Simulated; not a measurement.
**Single-point calculation, with input and output: Au₂S₃**

- system: Au₂S₃ (P-3m1, 5 atoms in the cell)
- method: DFT, PBE, dispersion d3bj, plane waves, PAW, no spin polarisation

The structure was made by a generator, so it may or may not be a known phase.

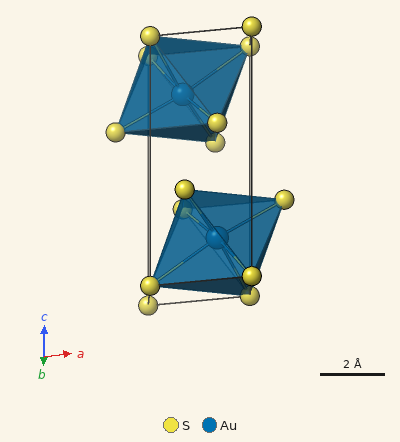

**Figure 1.** The structure as given in the input (polyhedral view of the cell of the calculation, seen at an oblique angle; polyhedra are completed across the faces of the cell).

**Input**
```yaml
crystal:
  lattice:
    - [3.6743700307, 0.0, 0.0]
    - [-1.8371850154, 3.1820977895, 0.0]
    - [0.0, 0.0, 8.0107910294]
  atoms:
    - { symbol: S, position: [0.0, 0.0, 0.0] }
    - { symbol: S, position: [0.3333333333, 0.6666666667, 0.3462355149] }
    - { symbol: S, position: [0.6666666667, 0.3333333333, 0.6537644851] }
    - { symbol: Au, position: [0.6666666667, 0.3333333333, 0.1934278638] }
    - { symbol: Au, position: [0.3333333333, 0.6666666667, 0.8065721362] }
basis:
  ecutwfc: 420
kpoints:
  mp_grid: { grid: [12, 12, 6] }
hamiltonian:
  xc: pbe
  dispersion: d3bj
scf:
  occupations: { method: gaussian, width: 0.1 }
  algorithm: direct_min
output:
  forces: true
  eigenvalues: true
  stress: true
```

Run on 1 thread of Arm Neoverse V2, 24 GiB of memory available, shared host.

Command:
```bash
dft run input.yaml --threads 1 --pin off --max-ram 2048MiB --backend cpu --events-out ev --progress --plain --runs-dir out
```

**What the program printed**
```
Engine: dft, aarch64-unknown-linux-gnu
Pseudopotentials: kind: paw
Pseudopotential: S, paw, valence charge 6, recommended cutoff 420 eV (normal), S.paw
Pseudopotential: Au, paw, valence charge 19, recommended cutoff 420 eV (normal), Au.paw
Functional definition: PBE
  parameter kappa = 0.804
  parameter beta = 0.06672455060314922
  exchange = pbe_x(kappa = kappa, mu = beta*pi^2/3)
  correlation = pbe_c(beta = beta)
Crystal: 5 atoms, lattice volume = 93.664 Å³
Basis set: ecut = 420 eV, 1815 PW (Γ), exchange–correlation on 50×50×108 points (8 copies of the dense FFT grid, shifted against one another)
Bands: 34, of which v1, the nominal top of the filled ones, is band 28 counted from 1 (27 counted from 0)
Symmetry: 12 space group operations
Space group: P-3m1 (ITA 164), of the structure as read, at distance tolerance 4.5e-5 Å
k-points: 100 of 864
Non-local potential: S, projectors of the file, l = 0: 2, l = 1: 2, l = 2: 2
Non-local potential: Au, projectors of the file, l = 0: 3, l = 1: 2, l = 2: 2, l = 3: 1
PAW form: soft (Blöchl's): semilocal exchange-correlation on the pseudo side does not see the compensation charge
PAW one-centre angular grid: S, 110 points (default); XC on 64 Gauss nodes
PAW one-centre angular grid: Au, 590 points (default); XC on 64 Gauss nodes
Initial density: superposition of atomic densities (neutral atoms: chi_scale 0, normalization atom), corrected by the library's trained network
Initial wavefunctions: pseudopotential atomic-orbital guess
Functional: x = pbe(κ = 0.804, μ = 0.2195149727645171), c = pbe(β = 0.06672455060314922)
SCF iter   1: F=—  HF=-29005.735030 eV  |F-HF|=—  |Δ(HF+E_count)|=         —  Δρ=3.64e-3  dr2=2.71e-2  ethr=1.77e-3  ⟨swp⟩=11.3  Hψ=14827  notcnv=0
preconditioner: auto → LDOS  [metal: Δε(μ)=0.029 eV  Ē_g=9.228 eV  σ=0.100 eV  W_gap=0.16  n_scr=24 (ndim 8)  ℏωp=24.3 eV  f_vac=0.020  D(μ)=2.48/eV (n_scr^D=22)  β→1.0]
SCF iter   2: F=—  HF=-29005.734785 eV  |F-HF|=—  |Δ(HF+E_count)|=   2.45e-4  Δρ=1.97e-3  dr2=5.97e-3  ethr=4.84e-5  ⟨swp⟩=3.6  Hψ=8582  notcnv=0  defer=21
SCF iter   3: F=—  HF=-29005.732966 eV  |F-HF|=—  |Δ(HF+E_count)|=   1.82e-3  Δρ=7.01e-4  dr2=8.59e-4  ethr=1.07e-5  ⟨swp⟩=3.0  Hψ=6713  notcnv=0  defer=3
iter 4 solved again at ethr=2.94e-8 eV; its pass at ethr=1.53e-6 eV (dr2=1.64e-5 eV) is discarded
SCF iter   4: F=—  HF=-29005.732811 eV  |F-HF|=—  |Δ(HF+E_count)|=   1.55e-4  Δρ=1.01e-4  dr2=1.88e-5  ethr=2.94e-8  ⟨swp⟩=3.1  Hψ=13938  notcnv=0  defer=1
SCF iter   5: F=—  HF=-29005.732806 eV  |F-HF|=—  |Δ(HF+E_count)|=   4.72e-6  Δρ=2.40e-5  dr2=9.67e-7  ethr=2.94e-8  ⟨swp⟩=3.0  Hψ=6960  notcnv=0  defer=1
SCF iter   6: F=-29005.732806 eV  HF=-29005.732806 eV  |F-HF|=6.89e-9  |Δ(HF+E_count)|=   3.33e-7  Δρ=2.44e-6  dr2=8.77e-9  ethr=1.73e-9  ⟨swp⟩=2.2  Hψ=6279  notcnv=0  defer=1
SCF 1 converged in 6 iterations: F = -29005.732806 eV  dr2 = 8.77e-9
  Residual-converged pass: ⟨swp⟩=3.1  Hψ=8655  notcnv=0  max |occ|·‖R‖ = 6.6e-6 eV (tolerance 6.7e-6 eV)  dr2=1.03e-8  dr2_onsite=3.42e-10  max |Δocc| = 1.7e-8
  greatest PAW one-centre occupation: 1.000 electrons in one spin orbital (limit 2), on the Au atom at site 4 (counted from 0), in its partial waves of l = 0
SCF converged after 6 iterations
Stability not checked: this state was not tested for a lower state beside it, because a direct minimisation reached the state, and no test of it is asked (direct_minimisation; see scf.lower_state_search)
Free energy (F): -29005.732806 eV
Harris-Foulkes:  -29005.732806 eV  (|F-HF|=6.89e-9)
Internal energy: -29005.720322 eV  (E = F + TS)
E sigma→0 (E₀):  -29005.726564 eV
Entropy (-TS):   -0.012483 eV (-2.497 meV/atom)
Fermi energy:    11.447813 eV
--- Per-component energies (eV) ---
  E_band       = -692.437926
  E_kinetic    = 1523.662204
  E_local      = -6057.809784  (includes V_loc(G=0)·N_el)
  E_nonlocal   = 233.142528
  E_hartree    = 2576.975188
  E_xc         = -745.549480
  E_vxc        = -810.609837  (∫ρ·V_xc dr)
  E_paw        = -21212.051618  (= ΣΔE_a)
  E_vpaw       = -734.774885  (= ΣTr[D̂ρ^β])
  E_aug_tail   = 0.002866  (compensation charges beyond the density's cutoff)
  E_ewald      = -5321.945174
  E_disp       = -2.147053  (pairwise vdW)
  E_smearing   = -0.012483  (= −TS)
  E_closure    = 0.000000  (closes the sum)
  Σ components = -29005.732806   (vs F -29005.732806, Δ=0.00e0)
--- Forces (eV/Å), atoms counted from 1 ---
  atom   1  S      0.00000000     0.00000000     0.00000000
  atom   2  S     -0.00000000     0.00000000    -0.00766270
  atom   3  S      0.00000000    -0.00000000     0.00766270
  atom   4  Au    -0.00000000     0.00000000     0.00867081
  atom   5  Au     0.00000000    -0.00000000    -0.00867081
  max |Σ_I F_I| component: 4.63e-17 eV/Å
--- Stress (GPa, compression-positive) ---
       -0.005336      -0.000000       0.000000
       -0.000000      -0.005336      -0.000000
        0.000000      -0.000000      -0.012734
  P = ⅓ Tr σ = -0.0078 GPa (-0.078 kbar)
--- Band table (eV; the first three rows and the last of 100) ---
  k-point 0: bands = ["-94.6136", "-94.6135", "-46.0593", "-46.0593", "-46.0588", "-46.0588", "-45.9984", "-45.9948", "-3.3405", "-1.8445", "-1.7044", "5.0417", "5.0417", "5.0982", "5.5024", "5.5443", "5.5443", "6.8170", "6.8170", "7.1453", "7.1453", "8.0086", "8.7086", "9.9105", "9.9105", "11.1446", "11.4550", "11.4550", "12.8592", "12.8592", "14.2801", "15.8713", "16.4722", "18.4304"]
  k-point 1: bands = ["-94.6136", "-94.6135", "-46.0593", "-46.0593", "-46.0588", "-46.0588", "-45.9984", "-45.9948", "-3.3073", "-2.1234", "-1.4359", "4.7521", "5.0322", "5.0322", "5.5583", "5.5583", "5.8576", "6.8182", "6.8182", "7.1450", "7.1450", "8.0239", "8.7979", "9.8569", "9.8569", "10.8700", "11.5566", "11.5566", "12.8122", "12.8122", "14.5529", "15.6545", "16.5969", "18.2863"]
  k-point 2: bands = ["-94.6136", "-94.6135", "-46.0593", "-46.0593", "-46.0588", "-46.0588", "-45.9984", "-45.9948", "-3.2246", "-2.4050", "-1.1898", "4.3943", "5.0145", "5.0145", "5.5850", "5.5850", "6.2255", "6.8209", "6.8209", "7.1440", "7.1440", "8.0628", "9.0812", "9.7614", "9.7614", "10.2689", "11.7716", "11.7716", "12.6946", "12.6946", "15.0954", "15.4111", "16.5701", "18.0645"]
  k-point 99: bands = ["-94.6134", "-94.6134", "-46.0649", "-46.0648", "-46.0648", "-46.0639", "-45.9956", "-45.9956", "-1.8608", "-1.3491", "-1.3491", "4.7586", "4.7586", "5.2301", "5.5722", "5.6841", "6.4558", "6.4558", "6.8985", "6.8985", "7.2439", "7.3451", "7.3451", "8.4491", "9.2870", "9.2870", "10.3502", "10.3502", "10.7954", "11.6751", "16.1169", "16.1169", "18.9234", "18.9406"]
```

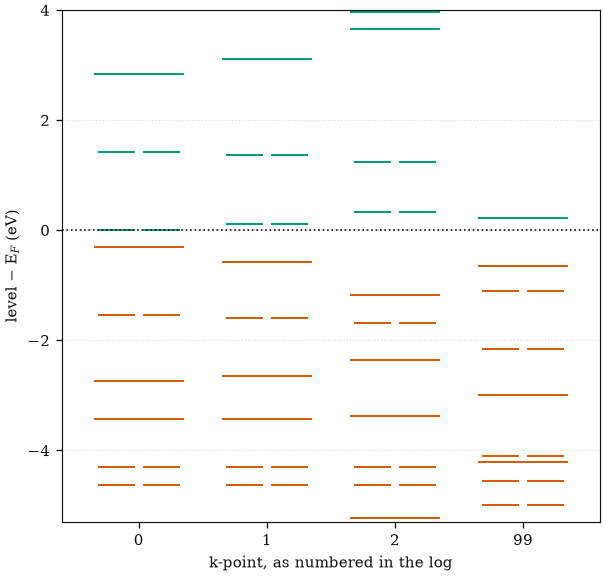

**Figure 2.** Kohn–Sham levels near the Fermi level (dotted) at the few k-points that the log prints; levels within 0.02 eV of each other stand side by side. The system is metallic on the full mesh.

**Summary**

```csv
quantity,value
outcome,converged
space group (tolerance 0.01 Å),P-3m1 (164)
electrons treated,56
free energy,−29005.7328 eV
Fermi energy,11.448 eV
gap on the k-point mesh,none (metallic)
pressure,−0.01 GPa
largest force (length of the vector),0.009 eV/Å
wall time,52 s
peak memory,0.88 GiB
```

Settings chosen away from the usual ones: scf.algorithm set to direct_min. Spin–orbit coupling is left out, which matters for Au.
